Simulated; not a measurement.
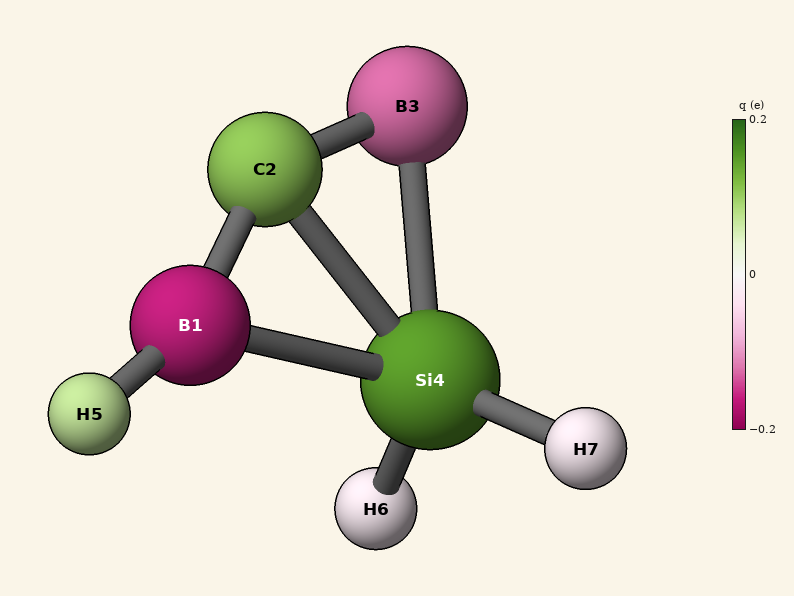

Atoms are coloured by their Mulliken charges. State: neutral, doublet. The geometry was computed by an optimisation with PBE-D4/def2-SVP. No frequency run is at hand to confirm it as a minimum. Level of theory: UKS PBE-D4/def2-SVP.

Which atom carries the highest charge (most positive or least negative)?

Si4 (0.15 e).

And the lowest?

B1 (−0.16 e).

Give the Mulliken charges atom by atom.

```
atom  value (e)
  B1      −0.16
  C2       0.11
  B3      −0.12
 Si4       0.15
  H5       0.07
  H6      −0.02
  H7      −0.02
```

Mulliken values depend strongly on the basis set and can even reverse the polarity of a bond.

The run behind this (7 atoms in its input) took 26 s (wall time) on 2 threads of Arm Neoverse V2. The host was shared with other jobs. The program was a development build.
